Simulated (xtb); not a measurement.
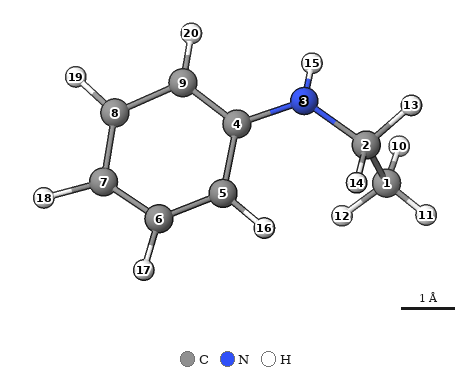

Figure 1. The input geometry (ball-and-stick view, seen at a tilt; atoms are numbered from 1 in the order of the input).

Geometry relaxation, with input and output: C$_{8}$H$_{11}$N (part 1 of 4)

The run: geometry relaxation of C$_{8}$H$_{11}$N (n-ethylaniline), SMILES CCNc1ccccc1. Method and program: GFN2-xTB (xtb 6.7.1).

## Output
```
* xtb version 6.7.1
   ID    Z sym.   atoms
    1    6 c      1, 2, 4-9
    2    7 n      3
    3    1 h      10-20

           -------------------------------------------------
          |                Calculation Setup                |
           -------------------------------------------------

          program call               : xtb coord --input xcontrol --opt tight
          coordinate file            : coord
          omp threads                :                     1

           -------------------------------------------------
          |                 G F N 2 - x T B                 |
           -------------------------------------------------

      * Hamiltonian:
        H0-scaling (s, p, d)           1.850000    2.230000    2.230000
        zeta-weighting                 0.500000
      * Dispersion:
        s8                             2.700000
        a1                             0.520000
        a2                             5.000000
        s9                             5.000000
      * Repulsion:
        kExp                           1.500000    1.000000
        rExp                           1.000000
      * Coulomb:
        alpha                          2.000000
        third order                    shell-resolved
        anisotropic                    true
        a3                             3.000000
        a5                             4.000000
        cn-shift                       1.200000
        cn-exp                         4.000000
        max-rad                        5.000000

          ...................................................
          :                      SETUP                      :
          :.................................................:
          :  # basis functions                  47          :
          :  # atomic orbitals                  47          :
          :  # shells                           29          :
          :  # electrons                        48          :
          :  max. iterations                   250          :
          :  Hamiltonian                  GFN2-xTB          :
          :  restarted?                      false          :
          :  GBSA solvation                  false          :
          :  PC potential                    false          :
          :  electronic temp.          300.0000000     K    :
          :  accuracy                    1.0000000          :
          :  -> integral cutoff          0.2500000E+02      :
          :  -> integral neglect         0.1000000E-07      :
          :  -> SCF convergence          0.1000000E-05 Eh   :
          :  -> wf. convergence          0.1000000E-03 e    :
          :  Broyden damping             0.4000000          :
          :  net charge                          0          :
          :  unpaired electrons                  0          :
          ...................................................

 iter      E             dE          RMSdq      gap      omega  full diag
   1    -26.0149423 -0.260149E+02  0.343E+00    3.12       0.0  T
   2    -26.0532811 -0.383388E-01  0.218E+00    3.74       1.0  T
   3    -26.0536470 -0.365893E-03  0.101E+00    3.65       1.0  T
   4    -26.0562002 -0.255321E-02  0.340E-01    3.65       1.0  T
   5    -26.0572274 -0.102721E-02  0.822E-02    3.69       1.0  T
   6    -26.0572703 -0.428885E-04  0.409E-02    3.67       1.0  T
   7    -26.0572814 -0.111611E-04  0.207E-02    3.67       1.1  T
   8    -26.0572840 -0.257788E-05  0.332E-03    3.67       6.7  T
   9    -26.0572841 -0.772443E-07  0.117E-03    3.67      19.1  T
  10    -26.0572841 -0.215440E-08  0.590E-04    3.67      37.9  T
  11    -26.0572841 -0.855739E-09  0.199E-04    3.67     112.4  T

   *** convergence criteria satisfied after 11 iterations ***

         #    Occupation            Energy/Eh            Energy/eV
      -------------------------------------------------------------
         1        2.0000           -0.6484938             -17.6464
       ...           ...                  ...                  ...
        18        2.0000           -0.4592889             -12.4979
        19        2.0000           -0.4410200             -12.0008
        20        2.0000           -0.4227293             -11.5031
        21        2.0000           -0.4159796             -11.3194
        22        2.0000           -0.4038388             -10.9890
        23        2.0000           -0.3888971             -10.5824
        24        2.0000           -0.3471264              -9.4458 (HOMO)
        25                         -0.2122486              -5.7756 (LUMO)
        26                         -0.1906577              -5.1881
        27                         -0.0761322              -2.0717
        28                          0.0163345               0.4445
        29                          0.0366304               0.9968
       ...                                ...                  ...
        47                          0.7499147              20.4062
      -------------------------------------------------------------
                  HL-Gap            0.1348777 Eh            3.6702 eV
             Fermi-level           -0.2796875 Eh           -7.6107 eV

 SCC (total)                   0 d,  0 h,  0 min,  0.006 sec
 SCC setup                      ...        0 min,  0.000 sec (  1.028%)
 Dispersion                     ...        0 min,  0.000 sec (  1.204%)
 classical contributions        ...        0 min,  0.000 sec (  0.320%)
 integral evaluation            ...        0 min,  0.001 sec ( 13.566%)
 iterations                     ...        0 min,  0.003 sec ( 50.334%)
 molecular gradient             ...        0 min,  0.002 sec ( 32.407%)
 printout                       ...        0 min,  0.000 sec (  1.022%)

         :::::::::::::::::::::::::::::::::::::::::::::::::::::
         ::                     SUMMARY                     ::
         :::::::::::::::::::::::::::::::::::::::::::::::::::::
         :: total energy             -25.595926875854 Eh    ::
         :: gradient norm              0.255589794914 Eh/a0 ::
         :: HOMO-LUMO gap              3.670210242506 eV    ::
         ::.................................................::
         :: SCC energy               -26.057233070619 Eh    ::
         :: -> isotropic ES            0.008652342322 Eh    ::
         :: -> anisotropic ES          0.006976839069 Eh    ::
         :: -> anisotropic XC          0.017434609260 Eh    ::
         :: -> dispersion             -0.015437250155 Eh    ::
         :: repulsion energy           0.461306194765 Eh    ::
         :: add. restraining           0.000000000000 Eh    ::
         :: total charge              -0.000000000000 e     ::
         :::::::::::::::::::::::::::::::::::::::::::::::::::::

      -----------------------------------------------------------
     |                   =====================                   |
     |                        A N C O P T                        |
     |                   =====================                   |
     |               Approximate Normal Coordinate               |
     |                Rational Function Optimizer                |
      -----------------------------------------------------------
      -----------------------------------------------------------
     |                   =====================                   |
     |                        A N C O P T                        |
     |                   =====================                   |
     |               Approximate Normal Coordinate               |
     |                Rational Function Optimizer                |
      -----------------------------------------------------------

          ...................................................
          :                      SETUP                      :
          :.................................................:
          :   optimization level             tight          :
          :   max. optcycles                   200          :
          :   ANC micro-cycles                  20          :
          :   degrees of freedom                54          :
          :.................................................:
          :   RF solver                   davidson          :
          :   write xtbopt.log                true          :
          :   linear?                        false          :
          :   energy convergence         0.1000000E-05 Eh   :
          :   grad. convergence          0.8000000E-03 Eh/α :
          :   maxmium RF displ.          1.0000000          :
          :   Hlow (freq-cutoff)         0.1000000E-01      :
          :   Hmax (freq-cutoff)         5.0000000          :
          :   S6 in model hess.         20.0000000          :
          ...................................................

generating ANC from exact Hessian ...
Using Lindh-Hessian (1995)
 Shifting diagonal of input Hessian by    8.0708835404860978E-003
 Lowest  eigenvalues of input Hessian
    0.000000    0.000000    0.000000    0.000000    0.000000    0.000000
    0.010000    0.010156    0.012961    0.016160    0.020871    0.023155
    0.027833    0.033041    0.033993    0.043064    0.047276    0.055697
 Highest eigenvalues
    1.549275    1.663506    1.752630    1.952636    2.057767    2.188563

........................................................................
.............................. CYCLE    1 ..............................
........................................................................

 iter      E             dE          RMSdq      gap      omega  full diag
   1    -26.0572841 -0.260573E+02  0.794E-05    3.67       0.0  T
   2    -26.0572841 -0.135678E-10  0.471E-05    3.67     474.8  T
   3    -26.0572841  0.202505E-12  0.304E-05    3.67     736.6  T
     SCC iter.                  ...        0 min,  0.001 sec
     gradient                   ...        0 min,  0.002 sec
 * total energy  :   -25.5959269 Eh     change       -0.2352323E-09 Eh
   gradient norm :     0.2555904 Eh/α   predicted     0.0000000E+00 (-100.00%)
   displ. norm   :     0.3516643 α      lambda       -0.6597976E-01
   maximum displ.:     0.1195905 α      in ANC's #29, #36, #32, ...

........................................................................
.............................. CYCLE    2 ..............................
........................................................................

 iter      E             dE          RMSdq      gap      omega  full diag
   1    -26.0762959 -0.260763E+02  0.483E-01    3.78       0.0  T
   2    -26.0764105 -0.114624E-03  0.287E-01    3.78       1.0  T
   3    -26.0762397  0.170767E-03  0.106E-01    3.79       1.0  T
   4    -26.0764607 -0.221007E-03  0.158E-02    3.78       1.4  T
   5    -26.0764627 -0.201600E-05  0.815E-03    3.78       2.7  T
   6    -26.0764628 -0.323016E-07  0.254E-03    3.78       8.8  T
   7    -26.0764629 -0.771181E-07  0.776E-04    3.78      28.8  T
   8    -26.0764629 -0.170693E-08  0.372E-04    3.78      60.1  T
     SCC iter.                  ...        0 min,  0.002 sec
     gradient                   ...        0 min,  0.002 sec
 * total energy  :   -25.6396237 Eh     change       -0.4369686E-01 Eh
   gradient norm :     0.0906222 Eh/α   predicted    -0.3707410E-01 ( -15.16%)
   displ. norm   :     0.2461164 α      lambda       -0.1489825E-01
   maximum displ.:     0.0770557 α      in ANC's #32, #36, #31, ...

........................................................................
.............................. CYCLE    3 ..............................
........................................................................

 iter      E             dE          RMSdq      gap      omega  full diag
   1    -26.0919192 -0.260919E+02  0.325E-01    3.83       0.0  T
   2    -26.0919846 -0.654416E-04  0.192E-01    3.81       1.0  T
   3    -26.0918950  0.896226E-04  0.815E-02    3.82       1.0  T
   4    -26.0920147 -0.119741E-03  0.980E-03    3.82       2.3  T
   5    -26.0920154 -0.625704E-06  0.467E-03    3.82       4.8  T
   6    -26.0920154 -0.103309E-07  0.148E-03    3.82      15.1  T
   7    -26.0920154 -0.905175E-08  0.493E-04    3.82      45.4  T
   8    -26.0920154 -0.159662E-08  0.254E-04    3.82      88.1  T
     SCC iter.                  ...        0 min,  0.002 sec
     gradient                   ...        0 min,  0.002 sec
 * total energy  :   -25.6477411 Eh     change       -0.8117403E-02 Eh
   gradient norm :     0.0257972 Eh/α   predicted    -0.7902930E-02 (  -2.64%)
   displ. norm   :     0.1161787 α      lambda       -0.1188680E-02
   maximum displ.:     0.0474568 α      in ANC's #14, #10, #4, ...

........................................................................
.............................. CYCLE    4 ..............................
........................................................................

 iter      E             dE          RMSdq      gap      omega  full diag
   1    -26.0898590 -0.260899E+02  0.106E-01    3.82       0.0  T
   2    -26.0898631 -0.410707E-05  0.620E-02    3.81       1.0  T
   3    -26.0898545  0.865842E-05  0.238E-02    3.81       1.0  T
   4    -26.0898656 -0.110943E-04  0.241E-03    3.81       9.3  T
   5    -26.0898656 -0.150025E-07  0.128E-03    3.81      17.5  T
   6    -26.0898656 -0.438882E-08  0.417E-04    3.81      53.6  T
   7    -26.0898656 -0.112455E-08  0.143E-04    3.81     156.8  T
     SCC iter.                  ...        0 min,  0.002 sec
     gradient                   ...        0 min,  0.002 sec
 * total energy  :   -25.6484984 Eh     change       -0.7572824E-03 Eh
   gradient norm :     0.0122630 Eh/α   predicted    -0.6024368E-03 ( -20.45%)
   displ. norm   :     0.1182740 α      lambda       -0.4080514E-03
   maximum displ.:     0.0671455 α      in ANC's #4, #3, #10, ...

........................................................................
.............................. CYCLE    5 ..............................
........................................................................

 iter      E             dE          RMSdq      gap      omega  full diag
   1    -26.0900619 -0.260901E+02  0.700E-02    3.81       0.0  T
   2    -26.0900639 -0.205185E-05  0.406E-02    3.81       1.0  T
   3    -26.0900603  0.365510E-05  0.159E-02    3.81       1.4  T
   4    -26.0900652 -0.490469E-05  0.165E-03    3.81      13.5  T
   5    -26.0900652 -0.455461E-08  0.873E-04    3.81      25.6  T
   6    -26.0900652 -0.507832E-08  0.195E-04    3.81     114.6  T
     SCC iter.                  ...        0 min,  0.002 sec
     gradient                   ...        0 min,  0.002 sec
 * total energy  :   -25.6487513 Eh     change       -0.2529053E-03 Eh
   gradient norm :     0.0055207 Eh/α   predicted    -0.2068838E-03 ( -18.20%)
   displ. norm   :     0.0701169 α      lambda       -0.1030482E-03
   maximum displ.:     0.0453553 α      in ANC's #3, #4, #11, ...

........................................................................
.............................. CYCLE    6 ..............................
........................................................................

 iter      E             dE          RMSdq      gap      omega  full diag
   1    -26.0907240 -0.260907E+02  0.372E-02    3.80       0.0  T
   2    -26.0907245 -0.433778E-06  0.216E-02    3.81       1.0  T
   3    -26.0907240  0.499001E-06  0.650E-03    3.81       3.4  T
   4    -26.0907246 -0.668841E-06  0.903E-04    3.81      24.8  T
   5    -26.0907246 -0.378575E-08  0.454E-04    3.81      49.3  T
     SCC iter.                  ...        0 min,  0.001 sec
     gradient                   ...        0 min,  0.002 sec
 * total energy  :   -25.6488175 Eh     change       -0.6611984E-04 Eh
   gradient norm :     0.0025500 Eh/α   predicted    -0.5177851E-04 ( -21.69%)
   displ. norm   :     0.0457642 α      lambda       -0.3368689E-04
   maximum displ.:     0.0316949 α      in ANC's #3, #4, #8, ...

........................................................................
.............................. CYCLE    7 ..............................
........................................................................

 iter      E             dE          RMSdq      gap      omega  full diag
   1    -26.0915006 -0.260915E+02  0.196E-02    3.80       0.0  T
   2    -26.0915008 -0.189412E-06  0.116E-02    3.80       1.9  T
   3    -26.0915006  0.164044E-06  0.417E-03    3.80       5.4  T
   4    -26.0915008 -0.225295E-06  0.642E-04    3.80      34.8  T
   5    -26.0915008 -0.211061E-08  0.305E-04    3.80      73.3  T
     SCC iter.                  ...        0 min,  0.001 sec
     gradient                   ...        0 min,  0.002 sec
 * total energy  :   -25.6488407 Eh     change       -0.2327075E-04 Eh
   gradient norm :     0.0018851 Eh/α   predicted    -0.1693951E-04 ( -27.21%)
   displ. norm   :     0.0698916 α      lambda       -0.2087328E-04
   maximum displ.:     0.0482269 α      in ANC's #3, #5, #4, ...
```

Run time: the xtb run behind this (20 atoms in its input) took 0.09 s of wall time on one thread of AMD EPYC 9R45 (Zen 5). The command was `xtb coord --input xcontrol --opt tight > out.txt`. The host was shared, so the time is rough.
